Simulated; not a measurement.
# SnPb5Se6: further runs on a relaxed guess

The task, for SnPb5Se6: see whether it has a gap, which orbitals make up the states near it and how charge is shared, tighten the relaxation and compute its phonons.

Program: an electronic-structure code. Level of theory: DFT PBE, scalar-relativistic, plane waves, PAW. These are calculated values, not measurements.

1 further run of the same task is left out (set aside as unsound or not needed). Runs told in other sessions of the task aren't counted.

### 1 The system as given

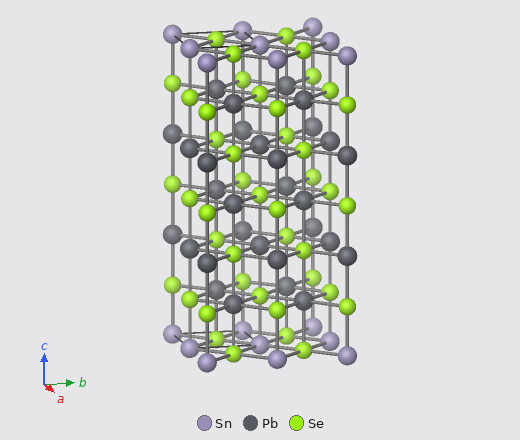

The starting structure, seen slightly off an axis (tin purple, lead dark grey, selenium green). 2×2×1 cells are drawn. Atoms on the faces are drawn again on the opposite ones.

Coordinates:

```
Sn Pb Se
1.0
     4.37954    0.00000    0.00000
     0.00000    4.37954    0.00000
     0.00000    0.00000   18.58142
Sn Pb Se
1 5 6
Direct
  0.00000 0.00000 0.00000
  0.50000 0.50000 0.83457
  0.00000 0.00000 0.66762
  0.50000 0.50000 0.50000
  0.00000 0.00000 0.33238
  0.50000 0.50000 0.16543
  0.00000 0.00000 0.83644
  0.50000 0.50000 0.66711
  0.00000 0.00000 0.50000
  0.50000 0.50000 0.33289
  0.00000 0.00000 0.16356
  0.50000 0.50000 0.00000
```

The cell was relaxed beforehand at this level, from a generated guess; it is a trial structure. At a tolerance of 0.02 Å it has space group P4/mmm (No. 123); it has 29.70 Å³/atom, an uncorrected energy of -0.54 eV/atom over the elements.

### 2 Bands, states and charges

input.yaml

```yaml
crystal:
  lattice:
    - [4.3795442, 0.0, 0.0]
    - [0.0, 4.3795442, 0.0]
    - [0.0, 0.0, 18.5814228]
  atoms:
    - { symbol: Sn, position: [0.0, 0.0, 0.0] }
    - { symbol: Pb, position: [0.5, 0.5, 0.834572] }
    - { symbol: Pb, position: [0.0, 0.0, 0.667621] }
    - { symbol: Pb, position: [0.5, 0.5, 0.5] }
    - { symbol: Pb, position: [0.0, 0.0, 0.332379] }
    - { symbol: Pb, position: [0.5, 0.5, 0.165428] }
    - { symbol: Se, position: [0.0, 0.0, 0.836436] }
    - { symbol: Se, position: [0.5, 0.5, 0.667108] }
    - { symbol: Se, position: [0.0, 0.0, 0.5] }
    - { symbol: Se, position: [0.5, 0.5, 0.332892] }
    - { symbol: Se, position: [0.0, 0.0, 0.163564] }
    - { symbol: Se, position: [0.5, 0.5, 0.0] }
basis:
  ecutwfc: 420
kpoints:
  mp_grid: { grid: [8, 8, 2] }
  band_path:
    path:
      - [[0.0, 0.0, 0.0], [0.0, 0.5, 0.0], [0.5, 0.5, 0.0], [0.0, 0.0, 0.0], [0.0, 0.0, 0.5], [0.0, 0.5, 0.5], [0.5, 0.5, 0.5], [0.0, 0.0, 0.5]]
      - [[0.0, 0.5, 0.0], [0.0, 0.5, 0.5]]
      - [[0.5, 0.5, 0.0], [0.5, 0.5, 0.5]]
    npoints: 10
hamiltonian:
  xc: pbe
scf:
  occupations: { method: gaussian, width: 0.01 }
  n_extra_bands: 30
output:
  forces: true
  stress: true
  eigenvalues: true
  populations: true
  dos: { projected: true, de: 0.02, nscf_kmesh: { grid: [10, 10, 3] } }
  bader: false
  write_density: true
  write_potential: true
  elf: true
  volumetric_format: npy
```

Started as:

```bash
dft run input.yaml --threads 4 --pin off --max-ram 8192MiB --backend cpu --events-out ev --progress --plain --runs-dir out
```

Standard output:

```text
Warning: RAYON_NUM_THREADS=4 ignored (pool sized by the plan → 4); use --threads N
scf.n_extra_bands = 30 over 90 filled bands (N_el = 180.0): the run solves 120 bands
Engine: dft, x86_64-unknown-linux-gnu
Pseudopotentials: kind: paw
Pseudopotential: Sn, paw, valence charge 14, recommended cutoff 420 eV (normal), Sn.paw
Pseudopotential: Pb, paw, valence charge 14, recommended cutoff 420 eV (normal), Pb.paw
Pseudopotential: Se, paw, valence charge 16, recommended cutoff 420 eV (normal), Se.paw
Functional definition: PBE
  parameter kappa = 0.804
  parameter beta = 0.06672455060314922
  exchange = pbe_x(kappa = kappa, mu = beta*pi^2/3)
  correlation = pbe_c(beta = beta)
Crystal: 12 atoms, lattice volume = 356.399 Å³
Basis set: ecut = 420 eV, 7063 PW (Γ), exchange–correlation on 60×60×250 points (8 copies of the dense FFT grid, shifted against one another)
Bands: 120, of which v1, the nominal top of the filled ones, is band 90 counted from 1 (89 counted from 0)
Symmetry: 16 space group operations
Space group: P4/mmm (ITA 123), of the structure as read, at distance tolerance 7.1e-5 Å
k-points: 30 of 128
Non-local potential: Sn, projectors of the file, l = 0: 2, l = 1: 2, l = 2: 2, l = 3: 2
Non-local potential: Pb, projectors of the file, l = 0: 2, l = 1: 2, l = 2: 2, l = 3: 2
Non-local potential: Se, projectors of the file, l = 0: 2, l = 1: 2, l = 2: 3, l = 3: 1
PAW form: soft (Blöchl's): semilocal exchange-correlation on the pseudo side does not see the compensation charge
PAW one-centre angular grid: Sn, 590 points (default); XC on 64 Gauss nodes
PAW one-centre angular grid: Pb, 590 points (default); XC on 64 Gauss nodes
PAW one-centre angular grid: Se, 590 points (default); XC on 64 Gauss nodes
Initial density: superposition of atomic densities (neutral atoms: chi_scale 0, normalization atom), corrected by the library's trained network
Initial wavefunctions: pseudopotential atomic-orbital guess
Functional: x = pbe(κ = 0.804, μ = 0.2195149727645171), c = pbe(β = 0.06672455060314922)
SCF iter   1: F=—  HF=-98377.245687 eV  |F-HF|=—  |Δ(HF+E_count)|=         —  Δρ=6.21e-4  dr2=1.90e-3  ethr=1.77e-3  ⟨swp⟩=6.0  Hψ=13769  notcnv=0  defer=256
preconditioner: auto → Resta (q_TF=auto, 2.435 Å⁻¹)  ε∞=2.7  [insulator: Δε(μ)=0.091 eV  Ē_g=16.468 eV  σ=0.010 eV  W_gap=1.00  n_scr=86 (ndim 8)  ℏωp=21.5 eV  f_vac=0.024  D(μ)=0.00/eV (n_scr^D=0)  ε∞_Penn≈2.7]
SCF iter   2: F=—  HF=-98377.239258 eV  |F-HF|=—  |Δ(HF+E_count)|=   6.43e-3  Δρ=4.41e-4  dr2=5.39e-4  ethr=1.06e-6  ⟨swp⟩=2.5  Hψ=7067  notcnv=0  defer=724
SCF iter   3: F=—  HF=-98377.239389 eV  |F-HF|=—  |Δ(HF+E_count)|=   1.32e-4  Δρ=2.15e-4  dr2=2.05e-4  ethr=3.00e-7  ⟨swp⟩=2.0  Hψ=5574  notcnv=0  defer=724
SCF iter   4: F=—  HF=-98377.239506 eV  |F-HF|=—  |Δ(HF+E_count)|=   1.16e-4  Δρ=8.77e-5  dr2=2.93e-4  ethr=1.14e-7  ⟨swp⟩=2.2  Hψ=4668  notcnv=0  defer=724
SCF iter   5: F=—  HF=-98377.239472 eV  |F-HF|=—  |Δ(HF+E_count)|=   3.38e-5  Δρ=3.86e-5  dr2=5.48e-6  ethr=1.14e-7  ⟨swp⟩=2.0  Hψ=3276  notcnv=0  defer=724
SCF iter   6: F=—  HF=-98377.239160 eV  |F-HF|=—  |Δ(HF+E_count)|=   3.12e-4  Δρ=1.23e-5  dr2=9.94e-7  ethr=3.05e-9  ⟨swp⟩=2.0  Hψ=4725  notcnv=0  defer=724
SCF iter   7: F=-98377.239161 eV  HF=-98377.239161 eV  |F-HF|=1.34e-7  |Δ(HF+E_count)|=   6.93e-7  Δρ=4.80e-6  dr2=8.17e-8  ethr=5.56e-11  ⟨swp⟩=19.7  Hψ=33883  notcnv=0
SCF 1 converged in 7 iterations: F = -98377.239161 eV  dr2 = 8.17e-8
NSCF: frozen V_eff on 93 k-points
NSCF: frozen V_eff on 42 k-points
SCF converged after 7 iterations
Free energy (F): -98377.239161 eV
Harris-Foulkes:  -98377.239161 eV  (|F-HF|=1.34e-7)
Internal energy: -98377.239161 eV  (E = F + TS)
E sigma→0 (E₀):  -98377.239161 eV
Fermi energy:    8.647952 eV
--- Per-component energies (eV) ---
  E_band       = -2699.592641
  E_kinetic    = 2327.319335
  E_local      = -21393.374753  (includes V_loc(G=0)·N_el)
  E_nonlocal   = -1858.292991
  E_hartree    = 10131.430385
  E_xc         = -2113.626676
  E_vxc        = -1348.267730  (∫ρ·V_xc dr)
  E_paw        = -67616.974621  (= ΣΔE_a)
  E_vpaw       = -689.834170  (= ΣTr[D̂ρ^β])
  E_aug_tail   = -0.003325  (compensation charges beyond the density's cutoff)
  E_ewald      = -17853.716514
  E_smearing   = -0.000000  (= −TS)
  E_closure    = 0.000000  (closes the sum)
  Σ components = -98377.239161   (vs F -98377.239161, Δ=0.00e0)
--- Forces (eV/Å), atoms counted from 1 ---
  atom   1  Sn    -0.00000000    -0.00000000     0.00000000
  atom   2  Pb     0.00000000     0.00000000     0.00171126
  atom   3  Pb     0.00000000     0.00000000    -0.00358578
  atom   4  Pb     0.00000000    -0.00000000     0.00000000
  atom   5  Pb     0.00000000     0.00000000     0.00358578
  atom   6  Pb     0.00000000     0.00000000    -0.00171126
  atom   7  Se    -0.00000000     0.00000000     0.00227623
  atom   8  Se     0.00000000     0.00000000    -0.00379125
  atom   9  Se    -0.00000000    -0.00000000     0.00000000
  atom  10  Se     0.00000000     0.00000000     0.00379125
  atom  11  Se     0.00000000     0.00000000    -0.00227623
  atom  12  Se    -0.00000000     0.00000000     0.00000000
  max |Σ_I F_I| component: 1.76e-27 eV/Å
--- Stress (GPa, compression-positive) ---
        0.012564       0.000000       0.000000
        0.000000       0.012564       0.000000
        0.000000       0.000000       0.016579
  P = ⅓ Tr σ = 0.0139 GPa (0.139 kbar)
--- Band table (eV; the first three rows and the last of 30) ---
  k-point 0: bands = ["-38.8428", "-38.8417", "-38.8342", "-38.8342", "-38.8336", "-38.7821", "-38.7821", "-38.7788", "-38.7788", "-38.7788", "-38.7788", "-38.7768", "-38.7768", "-38.7747", "-38.7747", "-38.7535", "-38.7535", "-38.7523", "-38.7523", "-38.7514", "-38.7514", "-38.7505", "-38.7505", "-38.7505", "-38.7505", "-38.7428", "-38.7416", "-38.7404", "-38.7404", "-38.7396", "-13.0412", "-13.0403", "-13.0312", "-13.0312", "-13.0300", "-8.5559", "-8.5336", "-8.4997", "-8.4872", "-8.4863", "-8.4811", "-8.4709", "-8.4707", "-8.4685", "-8.4685", "-8.4659", "-8.4649", "-8.4647", "-8.4647", "-8.4640", "-8.4569", "-8.4494", "-8.4492", "-8.4414", "-8.4414", "-8.4396", "-8.4396", "-8.4353", "-8.4261", "-8.4261", "-4.9392", "-4.6991", "-4.6689", "-4.0899", "-4.0434", "-3.6939", "0.8863", "0.9467", "1.1707", "1.3417", "1.7133", "2.6570", "3.6414", "5.3029", "5.3112", "5.3112", "5.4612", "5.5952", "5.5952", "5.6112", "5.6112", "6.2252", "6.2252", "6.2692", "6.2692", "6.6085", "6.6112", "6.6112", "7.5778", "7.6087", "10.2706", "10.4003", "12.0858", "12.0868", "12.1725", "12.4534", "12.5633", "12.6248", "12.6248", "12.8758", "12.8758", "12.8972", "12.9415", "12.9415", "13.3056", "13.3056", "13.3151", "13.3151", "13.5772", "13.6485", "13.7561", "13.7561", "14.1955", "14.8505", "14.8505", "14.8685", "16.3270", "16.3270", "16.4819", "16.4819"]
  k-point 1: bands = ["-38.8428", "-38.8417", "-38.8342", "-38.8342", "-38.8336", "-38.7821", "-38.7821", "-38.7788", "-38.7788", "-38.7788", "-38.7788", "-38.7768", "-38.7768", "-38.7747", "-38.7747", "-38.7535", "-38.7535", "-38.7523", "-38.7523", "-38.7514", "-38.7514", "-38.7505", "-38.7505", "-38.7505", "-38.7505", "-38.7428", "-38.7416", "-38.7404", "-38.7404", "-38.7396", "-13.0412", "-13.0403", "-13.0312", "-13.0312", "-13.0300", "-8.5547", "-8.5365", "-8.4941", "-8.4872", "-8.4863", "-8.4858", "-8.4708", "-8.4707", "-8.4685", "-8.4685", "-8.4659", "-8.4649", "-8.4646", "-8.4646", "-8.4633", "-8.4569", "-8.4494", "-8.4492", "-8.4417", "-8.4417", "-8.4393", "-8.4393", "-8.4353", "-8.4261", "-8.4261", "-4.8853", "-4.8621", "-4.4124", "-4.3786", "-3.7997", "-3.7962", "0.9381", "0.9972", "1.0210", "1.3502", "1.7566", "2.6193", "4.1068", "4.2227", "5.3704", "5.3704", "5.4063", "5.4063", "5.9108", "5.9108", "5.9143", "5.9143", "6.4956", "6.4956", "6.5258", "6.5258", "6.7814", "6.8771", "6.9722", "7.0364", "10.6351", "10.7153", "11.7818", "11.7946", "12.1227", "12.2854", "12.6375", "12.6375", "12.8956", "12.8956", "12.9207", "13.0021", "13.0021", "13.0267", "13.0267", "13.0279", "13.5021", "13.5905", "13.5905", "13.6021", "13.6478", "13.6478", "14.3339", "14.4044", "15.2282", "15.2282", "15.3888", "15.3888", "16.8395", "16.9157"]
  k-point 2: bands = ["-38.8428", "-38.8417", "-38.8342", "-38.8342", "-38.8336", "-38.7821", "-38.7821", "-38.7788", "-38.7788", "-38.7788", "-38.7788", "-38.7768", "-38.7768", "-38.7747", "-38.7747", "-38.7535", "-38.7535", "-38.7523", "-38.7523", "-38.7514", "-38.7514", "-38.7505", "-38.7505", "-38.7505", "-38.7505", "-38.7428", "-38.7416", "-38.7404", "-38.7404", "-38.7396", "-13.0408", "-13.0390", "-13.0316", "-13.0311", "-13.0307", "-8.5489", "-8.5280", "-8.4962", "-8.4837", "-8.4832", "-8.4793", "-8.4697", "-8.4695", "-8.4693", "-8.4687", "-8.4672", "-8.4664", "-8.4655", "-8.4653", "-8.4628", "-8.4530", "-8.4520", "-8.4515", "-8.4428", "-8.4414", "-8.4413", "-8.4406", "-8.4361", "-8.4283", "-8.4264", "-4.8664", "-4.6349", "-4.6071", "-4.0550", "-4.0134", "-3.6880", "0.6915", "0.7544", "0.9697", "1.1294", "1.4938", "2.4126", "3.7399", "5.3037", "5.3538", "5.4337", "5.5519", "5.7127", "5.7324", "5.9021", "5.9775", "6.3322", "6.3710", "6.3983", "6.4397", "6.4930", "6.7002", "6.8515", "7.5715", "7.6316", "10.1971", "10.3008", "11.7119", "11.8033", "11.9914", "12.0784", "12.1207", "12.1357", "12.2332", "12.3462", "12.3639", "12.4628", "12.5099", "12.7784", "12.7941", "12.8157", "13.2717", "13.3258", "13.4807", "13.5485", "14.0447", "14.0922", "14.1587", "14.7001", "14.9485", "15.3032", "15.9874", "16.1133", "16.3139", "16.4439"]
  k-point 29: bands = ["-38.8428", "-38.8416", "-38.8342", "-38.8342", "-38.8335", "-38.7821", "-38.7821", "-38.7788", "-38.7788", "-38.7788", "-38.7788", "-38.7768", "-38.7768", "-38.7746", "-38.7746", "-38.7535", "-38.7535", "-38.7523", "-38.7523", "-38.7513", "-38.7513", "-38.7505", "-38.7505", "-38.7505", "-38.7505", "-38.7427", "-38.7417", "-38.7404", "-38.7404", "-38.7395", "-13.0445", "-13.0334", "-13.0334", "-13.0330", "-13.0261", "-8.5652", "-8.5543", "-8.5523", "-8.5427", "-8.5280", "-8.4818", "-8.4818", "-8.4755", "-8.4755", "-8.4656", "-8.4616", "-8.4558", "-8.4538", "-8.4490", "-8.4490", "-8.4441", "-8.4441", "-8.4390", "-8.4389", "-8.4389", "-8.4289", "-8.4289", "-8.4253", "-8.4253", "-8.4115", "-3.7893", "-3.6781", "-3.6654", "-3.6583", "-3.6432", "-3.6324", "0.4518", "0.5567", "0.8377", "0.8497", "0.8608", "2.1927", "3.7148", "3.7148", "3.7435", "3.7435", "4.3574", "4.3574", "4.3625", "4.3625", "5.1451", "5.1451", "5.1856", "5.1856", "5.6842", "5.7479", "5.7758", "5.8569", "7.6041", "7.6650", "10.1553", "10.2542", "12.2782", "12.2782", "12.3207", "12.3207", "12.7852", "12.8289", "12.8831", "12.9533", "13.2039", "13.2039", "13.2431", "13.2431", "13.8768", "13.8768", "14.0171", "14.0171", "14.0716", "14.0716", "14.1248", "14.1248", "15.9138", "15.9138", "15.9357", "15.9357", "19.1572", "19.2444", "19.2444", "19.2701"]
--- Löwdin populations: 12 sites ---
  site symbol       q [e]
     0     Sn     13.5967
     1     Pb     13.5428
     2     Pb     13.5463
     3     Pb     13.5453
     4     Pb     13.5463
     5     Pb     13.5428
     6     Se     16.3946
     7     Se     16.4051
     8     Se     16.4055
     9     Se     16.4051
    10     Se     16.3946
    11     Se     16.3688
  spilling = 0.001701 (of n_electrons = 180.000000)
```

Run time: 65 s. Hardware: 4 threads of Intel Xeon Platinum 8375C at 2.90GHz (Ice Lake), shared host; peak memory 2.7 GiB.

Per atom:

```
atom  Löwdin electrons
 Sn1             13.60
 Pb2             13.54
 Pb3             13.55
 Pb4             13.55
 Pb5             13.55
 Pb6             13.54
 Se7             16.39
 Se8             16.41
 Se9             16.41
Se10             16.41
Se11             16.39
Se12             16.37
```

The Löwdin counts miss 0.31 of the 180 electrons, which the atomic orbitals do not span, so they are no charges.

From bands.tsv, the levels nearest the gap at the path's corners, in eV from the valence-band top:

| point | band 87 | band 88 | band 89 | band 90 | band 91 | band 92 | band 93 | band 94 |
| --- | --- | --- | --- | --- | --- | --- | --- | --- |
| Γ | -2.00 | -2.00 | -1.03 | -1.00 | 1.66 | 1.79 | 3.48 | 3.48 |
| X | -0.67 | -0.66 | -0.63 | -0.26 | 0.42 | 0.46 | 0.47 | 0.49 |
| M | -1.86 | -1.79 | -1.79 | -1.64 | 2.56 | 2.57 | 2.65 | 2.67 |
| Γ | -2.00 | -2.00 | -1.03 | -1.00 | 1.66 | 1.79 | 3.48 | 3.48 |
| Z | -1.83 | -1.73 | -1.64 | -1.57 | 2.03 | 2.11 | 3.17 | 3.19 |
| R | -0.89 | -0.76 | -0.31 | 0.00 | 0.08 | 0.09 | 0.86 | 0.90 |
| A | -2.83 | -2.75 | -1.00 | -0.94 | 1.55 | 1.65 | 3.67 | 3.67 |
| Z | -1.83 | -1.73 | -1.64 | -1.57 | 2.03 | 2.11 | 3.17 | 3.19 |
| X | -0.67 | -0.66 | -0.63 | -0.26 | 0.42 | 0.46 | 0.47 | 0.49 |
| R | -0.89 | -0.76 | -0.31 | 0.00 | 0.08 | 0.09 | 0.86 | 0.90 |
| M | -1.86 | -1.79 | -1.79 | -1.64 | 2.56 | 2.57 | 2.65 | 2.67 |
| A | -2.83 | -2.75 | -1.00 | -0.94 | 1.55 | 1.65 | 3.67 | 3.67 |

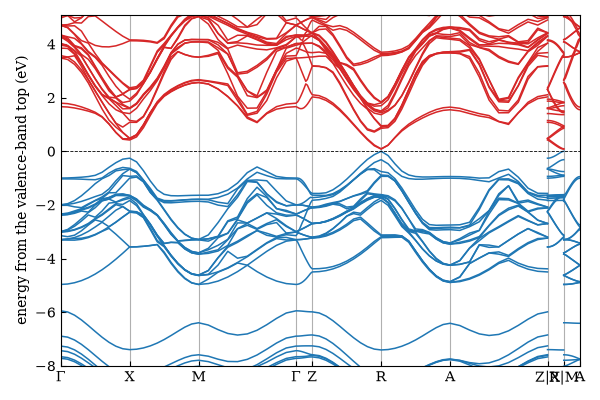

Bands along the path; filled bands blue, empty bands red. Deeper bands lie below the window drawn.

Counts of states by energy window (eV from the valence-band top), total and by projection:

```
from  to  total  Sn 5p  Pb 6s  Pb 6p  Se 4p
  -8  -7   3.35   0.01   2.01   0.02   0.48
  -7  -6   1.37   0.01   0.08   0.01   0.26
  -6  -5   0.00   0.00   0.00   0.00   0.00
  -5  -4   2.93   0.22   0.04   0.98   1.64
  -4  -3   8.71   0.50   0.15   2.34   5.56
  -3  -2  12.01   0.45   0.29   2.22   8.78
  -2  -1   9.94   0.19   0.78   1.00   7.64
  -1   0   2.40   0.08   0.25   0.17   1.64
   0   1   1.39   0.22   0.02   0.79   0.14
   1   2   7.42   1.08   0.07   4.69   0.80
   2   3   8.05   0.93   0.07   5.04   1.44
   3   4  11.29   1.14   0.06   5.63   2.61
   4   5   7.89   0.60   0.01   3.64   2.29
   5   6   4.92   0.16   0.00   1.06   0.65
```

A further 139 or so states lie below the table's range.

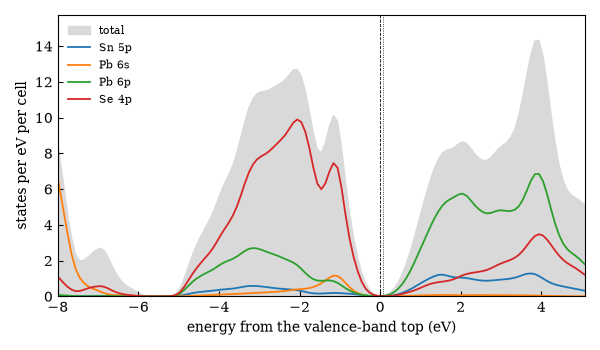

Total and projected density of states, smoothed over about 0.40 eV. The dotted line marks the lowest empty level found on the path.

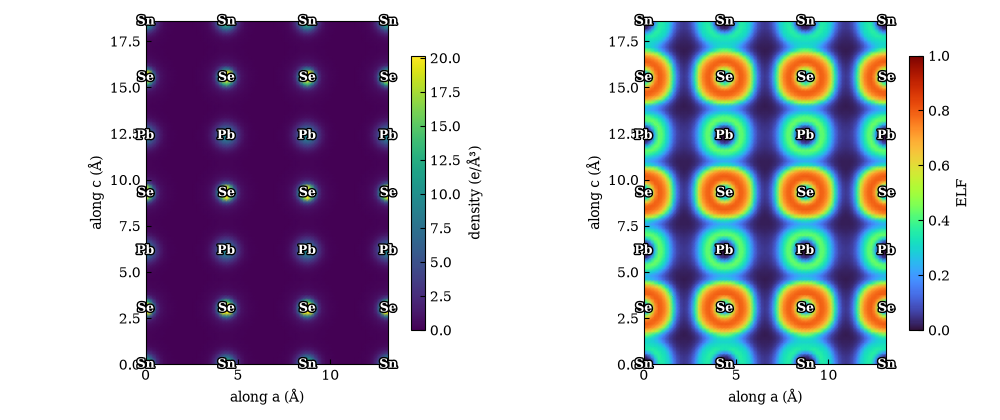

Density (left) and ELF (right) in a lattice plane of the grid's cell (edges 4.38 and 18.58 Å, at 0.000 of the third edge), which holds Sn and Pb and Se. Only atoms in the plane are labelled; the density scale stops at 20.17 e/Å³. Both are smooth fields of the valence electrons: close to the nuclei they are not physical.

Maxima of ELF outside the ion cores: 0.80 in the shell around Se, 0.8 Å from Se.

(Continued in part 2 of 4.)
